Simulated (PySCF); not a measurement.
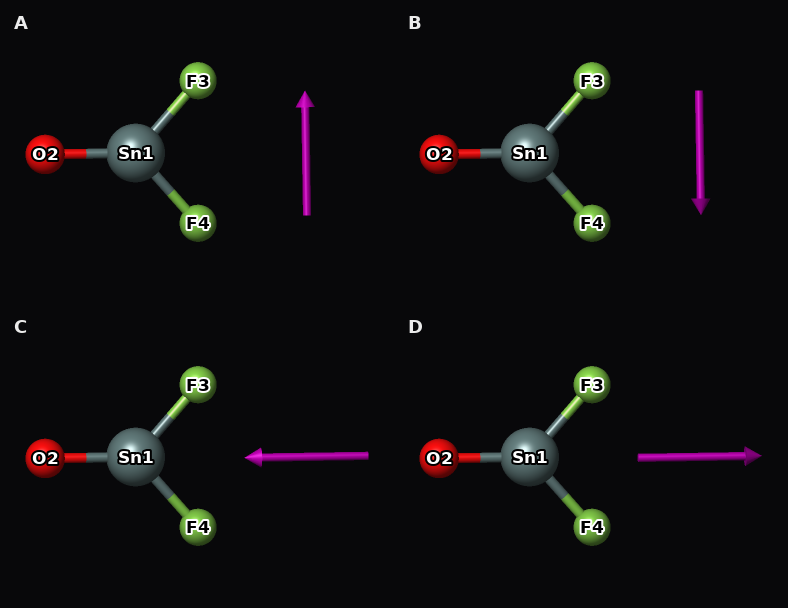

The same molecule four times, each with an arrow. Computed geometry: PBE0/def2-TZVP with core potentials optimisation. Method: RKS-based PBE0, Sn def2-TZVP with ECP28, O def2-TZVP, F def2-TZVP; scalar-relativistic core potentials; density fitting (PySCF 2.14.0).

Question: Which arrow points along the dipole moment, from the negative to the positive end?

Answer: D. The dipole moment is 0.88 D; it points from the side of O2 to the side of F3, F4 (the outermost atoms at the two ends).

Run time: the PySCF run behind this (4 atoms in its input) took 3.2 min on 2 threads (processor not recorded).
